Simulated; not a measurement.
Geometry relaxation of C2H8N2 (charge +1) (part 1 of 2)

C2H8N2, charge +1, multiplicity 2, computed with HF/STO-3G, UHF.

The geometry was optimised with HF/STO-3G. Figures and captions count atoms from 1; the log counts them from 0 in places.

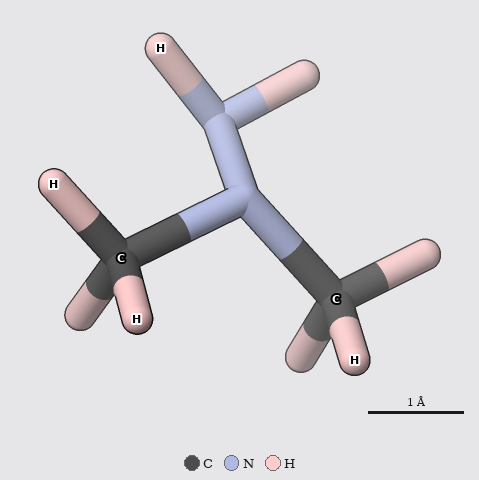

**Figure 1.** The structure as given in the input (stick view, seen at a tilt). Bond lengths as drawn: C–H 1.09 Å, C–N 1.49 Å, H–N 1.04 Å and N–N 1.48 Å.

## Input file
```yaml
basis:
  gaussian: {orbitals: STO-3G}
crystal:
  periodic: [false, false, false]
  atoms:
    - {symbol: C, position_ang: [-0.569631, 1.055027, -0.599293]}
    - {symbol: "N", position_ang: [0.265256, -0.166235, -0.387914]}
    - {symbol: C, position_ang: [0.965789, -0.058441, 0.927696]}
    - {symbol: N, position_ang: [-0.682564, -1.302298, -0.263246]}
    - {symbol: H, position_ang: [-1.096449, 0.964348, -1.547740]}
    - {symbol: H, position_ang: [-1.302319, 1.205802, 0.195636]}
    - {symbol: H, position_ang: [0.085973, 1.922160, -0.648875]}
    - {symbol: H, position_ang: [1.639228, 0.795766, 0.895990]}
    - {symbol: H, position_ang: [1.555819, -0.958936, 1.089833]}
    - {symbol: H, position_ang: [0.274010, 0.062532, 1.763329]}
    - {symbol: H, position_ang: [-1.079372, -1.388691, -1.221524]}
    - {symbol: H, position_ang: [-0.055740, -2.131023, -0.203882]}
total_charge: 1
magnetization: {spin_polarized: true, initial_magnetization: 1}
hamiltonian: {xc: hf}
relax: {}
```

Launch command:
```bash
dft run run.yaml --threads 1 --pin off --max-ram 3480MiB --events-out events.jsonl --progress --plain --runs-dir runs
```

## Log
```
The last accepted step is kept in runs//last_step.txt (removed where the run ends without a failure and the disk answers)
Functional definition: HF
  name "HF"
  exchange = exact_x
  correlation = 0
425 factors; integrals over basis functions are off by at most 1.3e-5 eV
mean field evaluation 1: about -5079.4100 eV, gradient 8.4e0 eV
mean field evaluation 2: about -5079.6323 eV, gradient 8.4e0 eV
mean field evaluation 4: about -5080.4678 eV, gradient 2.1e0 eV
mean field evaluation 8: about -5080.5912 eV, gradient 2.6e-1 eV
mean field -5080.59583836 eV, -186.7084533080 hartree, gradient 1.3e-5 eV, S^2 0.766806; 0 other end points of the search recorded, 0 dependent functions left out
the calculation of the forces begins
reference -5080.59583836 eV, -186.7084533080 hartree; 17, 16 occupied and 11, 12 virtual orbitals, 425 factors
relax step   1: F+E_penalty+E_count = -5080.59583836 eV  Δ(F+E_penalty+E_count) = +0.000e0 eV  max|allowed force component| = 4.161e0 eV/Å  Δτ_max = 0.0000 Å  (43 SCF iters, accepted)
these checks for a lower state are left out or cut short: starts, cluster_reference, orbital_swaps, neighbouring_geometries, increment
425 factors; integrals over basis functions are off by at most 1.6e-5 eV
mean field evaluation 16: about -5080.4803 eV, gradient 6.8e0 eV
mean field -5081.32493574 eV, -186.7352471426 hartree, gradient 2.2e-5 eV, S^2 0.763388; 0 other end points of the search recorded, 0 dependent functions left out
the calculation of the forces begins
reference -5081.32493574 eV, -186.7352471426 hartree; 17, 16 occupied and 11, 12 virtual orbitals, 425 factors
relax step   2: F+E_penalty+E_count = -5081.32493574 eV  Δ(F+E_penalty+E_count) = -7.291e-1 eV  max|allowed force component| = 1.619e0 eV/Å  Δτ_max = 0.1947 Å  (35 SCF iters, accepted)
these checks for a lower state are left out or cut short: starts, cluster_reference, orbital_swaps, neighbouring_geometries, increment
425 factors; integrals over basis functions are off by at most 1.5e-5 eV
mean field -5081.47285928 eV, -186.7406832326 hartree, gradient 1.7e-5 eV, S^2 0.762872; 0 other end points of the search recorded, 0 dependent functions left out
the calculation of the forces begins
reference -5081.47285928 eV, -186.7406832326 hartree; 17, 16 occupied and 11, 12 virtual orbitals, 425 factors
relax step   3: F+E_penalty+E_count = -5081.47285928 eV  Δ(F+E_penalty+E_count) = -1.479e-1 eV  max|allowed force component| = 9.090e-1 eV/Å  Δτ_max = 0.1252 Å  (37 SCF iters, accepted)
these checks for a lower state are left out or cut short: starts, cluster_reference, orbital_swaps, neighbouring_geometries, increment
425 factors; integrals over basis functions are off by at most 1.5e-5 eV
mean field evaluation 32: about -5081.2333 eV, gradient 2.7e0 eV
mean field -5081.52241347 eV, -186.7425043152 hartree, gradient 1.7e-5 eV, S^2 0.762146; 0 other end points of the search recorded, 0 dependent functions left out
the calculation of the forces begins
reference -5081.52241347 eV, -186.7425043152 hartree; 17, 16 occupied and 11, 12 virtual orbitals, 425 factors
relax step   4: F+E_penalty+E_count = -5081.52241347 eV  Δ(F+E_penalty+E_count) = -4.955e-2 eV  max|allowed force component| = 4.134e-1 eV/Å  Δτ_max = 0.0744 Å  (38 SCF iters, accepted)
these checks for a lower state are left out or cut short: starts, cluster_reference, orbital_swaps, neighbouring_geometries, increment
425 factors; integrals over basis functions are off by at most 2.5e-5 eV
mean field -5081.32237549 eV, -186.7351530551 hartree, gradient 2.3e-5 eV, S^2 0.759730; 0 other end points of the search recorded, 0 dependent functions left out
the calculation of the forces begins
reference -5081.32237549 eV, -186.7351530551 hartree; 17, 16 occupied and 11, 12 virtual orbitals, 425 factors
relax step   5: F+E_penalty+E_count = -5081.32237549 eV  Δ(F+E_penalty+E_count) = +2.000e-1 eV  max|allowed force component| = 3.628e0 eV/Å  Δτ_max = 0.2000 Å  (41 SCF iters, rejected (line search))
these checks for a lower state are left out or cut short: starts, cluster_reference, orbital_swaps, neighbouring_geometries, increment
425 factors; integrals over basis functions are off by at most 2.3e-5 eV
mean field -5081.48902172 eV, -186.7412771912 hartree, gradient 1.5e-5 eV, S^2 0.760892; 0 other end points of the search recorded, 0 dependent functions left out
the calculation of the forces begins
reference -5081.48902172 eV, -186.7412771912 hartree; 17, 16 occupied and 11, 12 virtual orbitals, 425 factors
relax step   6: F+E_penalty+E_count = -5081.48902172 eV  Δ(F+E_penalty+E_count) = +3.339e-2 eV  max|allowed force component| = 1.544e0 eV/Å  Δτ_max = 0.0894 Å  (36 SCF iters, rejected (line search))
these checks for a lower state are left out or cut short: starts, cluster_reference, orbital_swaps, neighbouring_geometries, increment
425 factors; integrals over basis functions are off by at most 1.5e-5 eV
mean field evaluation 64: about -5081.5402 eV, gradient 1.5e-5 eV
mean field -5081.54021332 eV, -186.7431584479 hartree, gradient 1.5e-5 eV, S^2 0.761171; 0 other end points of the search recorded, 0 dependent functions left out
the calculation of the forces begins
reference -5081.54021332 eV, -186.7431584479 hartree; 17, 16 occupied and 11, 12 virtual orbitals, 425 factors
relax step   7: F+E_penalty+E_count = -5081.54021332 eV  Δ(F+E_penalty+E_count) = -1.780e-2 eV  max|allowed force component| = 1.321e-1 eV/Å  Δτ_max = 0.0436 Å  (37 SCF iters, accepted)
these checks for a lower state are left out or cut short: starts, cluster_reference, orbital_swaps, neighbouring_geometries, increment
425 factors; integrals over basis functions are off by at most 1.5e-5 eV
mean field -5081.54095944 eV, -186.7431858671 hartree, gradient 2.3e-5 eV, S^2 0.760918; 0 other end points of the search recorded, 0 dependent functions left out
the calculation of the forces begins
reference -5081.54095944 eV, -186.7431858671 hartree; 17, 16 occupied and 11, 12 virtual orbitals, 425 factors
relax step   8: F+E_penalty+E_count = -5081.54095944 eV  Δ(F+E_penalty+E_count) = -7.461e-4 eV  max|allowed force component| = 1.186e-1 eV/Å  Δτ_max = 0.0393 Å  (31 SCF iters, accepted)
these checks for a lower state are left out or cut short: starts, cluster_reference, orbital_swaps, neighbouring_geometries, increment
425 factors; integrals over basis functions are off by at most 1.5e-5 eV
mean field -5081.54140364 eV, -186.7432021913 hartree, gradient 1.5e-5 eV, S^2 0.760966; 0 other end points of the search recorded, 0 dependent functions left out
the calculation of the forces begins
reference -5081.54140364 eV, -186.7432021913 hartree; 17, 16 occupied and 11, 12 virtual orbitals, 425 factors
relax step   9: F+E_penalty+E_count = -5081.54140364 eV  Δ(F+E_penalty+E_count) = -4.442e-4 eV  max|allowed force component| = 4.855e-2 eV/Å  Δτ_max = 0.0095 Å  (33 SCF iters, accepted)
these checks for a lower state are left out or cut short: starts, cluster_reference, orbital_swaps, neighbouring_geometries, increment
425 factors; integrals over basis functions are off by at most 1.5e-5 eV
mean field -5081.54163538 eV, -186.7432107074 hartree, gradient 1.5e-5 eV, S^2 0.760975; 0 other end points of the search recorded, 0 dependent functions left out
the calculation of the forces begins
reference -5081.54163538 eV, -186.7432107074 hartree; 17, 16 occupied and 11, 12 virtual orbitals, 425 factors
relax step  10: F+E_penalty+E_count = -5081.54163538 eV  Δ(F+E_penalty+E_count) = -2.317e-4 eV  max|allowed force component| = 1.125e-2 eV/Å  Δτ_max = 0.0130 Å  (31 SCF iters, accepted)
these checks for a lower state are left out or cut short: starts, cluster_reference, orbital_swaps, neighbouring_geometries, increment
425 factors; integrals over basis functions are off by at most 1.5e-5 eV
mean field -5081.54167896 eV, -186.7432123091 hartree, gradient 1.5e-5 eV, S^2 0.760968; 0 other end points of the search recorded, 0 dependent functions left out
the calculation of the forces begins
reference -5081.54167896 eV, -186.7432123091 hartree; 17, 16 occupied and 11, 12 virtual orbitals, 425 factors
relax step  11: F+E_penalty+E_count = -5081.54167896 eV  Δ(F+E_penalty+E_count) = -4.358e-5 eV  max|allowed force component| = 8.314e-3 eV/Å  Δτ_max = 0.0065 Å  (33 SCF iters, accepted)
425 factors; integrals over basis functions are off by at most 1.5e-5 eV
mean field evaluation 96: about -5081.5417 eV, gradient 1.5e-4 eV
```

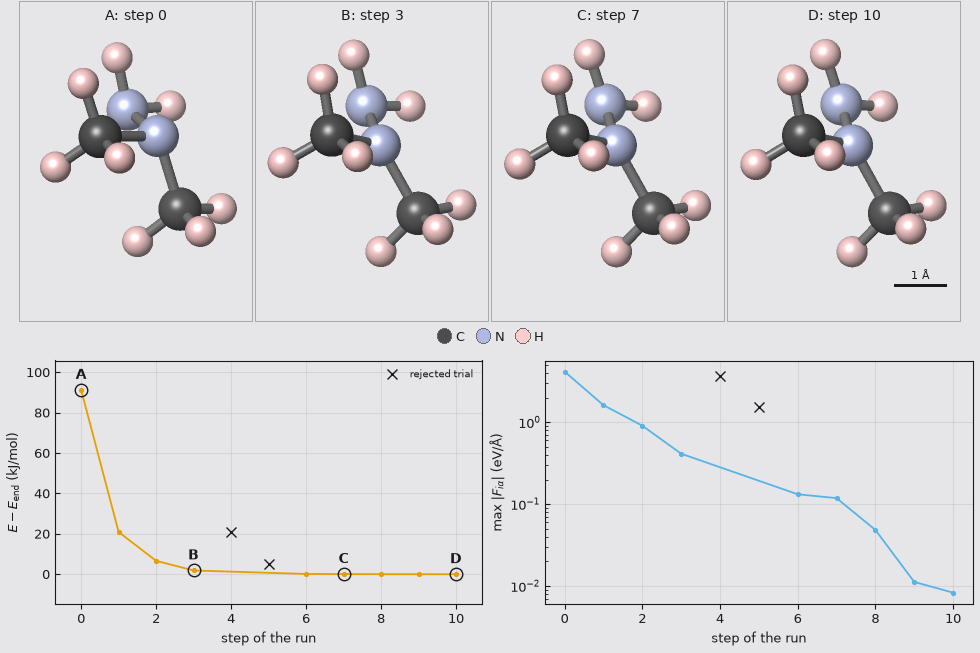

**Figure 2.** Frames of the relaxation (ball-and-stick view, seen at an oblique angle) above the curves, on which the letters mark them (the first geometry is step 0 here and step 1 in the log).

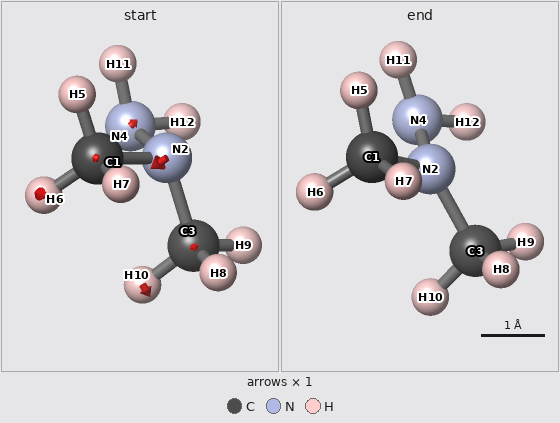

**Figure 3.** Before (left) and after (right) the relaxation, at one scale (ball-and-stick view, seen at an oblique angle). The red arrows give the displacements, at true length. The energy falls by 91.3 kJ/mol in 10 geometry steps. Largest force component: 4.2 eV/Å at the start, 0.0083 eV/Å at the end. The line search rejected the trial steps at points 4, 5 (counted from 0) and went back. N2 moves most after the best rigid fit: 0.35 Å. By element the largest moves are N 0.35 Å, H 0.24 Å, C 0.10 Å. Distances before and after: N2–N4 1.485 → 1.381 Å, C1–N2 1.494 → 1.508 Å, N4–H11 1.041 → 1.035 Å. Among the angles that change: H11–N4–H12 102.5° → 113.9°, C1–N2–C3 109.1° → 120.4°, C1–N2–N4 106.3° → 117.6°. (Atoms are counted from 1 in the order of the input.)

```
mean field -5081.54167896 eV, -186.7432123091 hartree, gradient 1.5e-5 eV, S^2 0.760968; 1 other end points of the search recorded, 0 dependent functions left out
the calculation of the forces begins
reference -5081.54167896 eV, -186.7432123091 hartree; 17, 16 occupied and 11, 12 virtual orbitals, 425 factors
Total energy: -5081.54167896 eV, -186.7432123091 hartree
Atom 0 at    -0.647215     1.112993    -0.624940 Å, force    -0.003202     0.005693     0.001006 eV/Å
Atom 1 at     0.031485    -0.141565    -0.134889 Å, force     0.003268     0.005836     0.000931 eV/Å
Atom 2 at     1.003654    -0.084179     1.016761 Å, force     0.001850     0.001982     0.005980 eV/Å
Atom 3 at    -0.596200    -1.346529    -0.382407 Å, force    -0.002992    -0.008314    -0.002827 eV/Å
Atom 4 at    -1.092579     0.911020    -1.600016 Å, force     0.002337    -0.003306     0.002019 eV/Å
Atom 5 at    -1.415727     1.392075     0.102103 Å, force     0.001418    -0.001512     0.000515 eV/Å
Atom 6 at     0.113162     1.891578    -0.700503 Å, force     0.001506    -0.000743    -0.000492 eV/Å
Atom 7 at     1.668221     0.763858     0.845702 Å, force     0.000273     0.000148    -0.001719 eV/Å
Atom 8 at     1.567027    -1.017842     1.045064 Å, force    -0.003000     0.000620    -0.003269 eV/Å
Atom 9 at     0.432302     0.052127     1.939836 Å, force    -0.000989     0.000241    -0.001893 eV/Å
Atom 10 at    -1.079202    -1.369983    -1.297444 Å, force    -0.001300     0.000408    -0.001219 eV/Å
Atom 11 at     0.015072    -2.163541    -0.209256 Å, force     0.000832    -0.001056     0.000969 eV/Å
Dipole moment:     0.090975    -0.138454    -0.192449 e Å
```

Run time: the run behind this (12 atoms in its input) needed 6.3 s of wall time on one thread of Arm Neoverse V2. The host was shared, and the program was a development build.
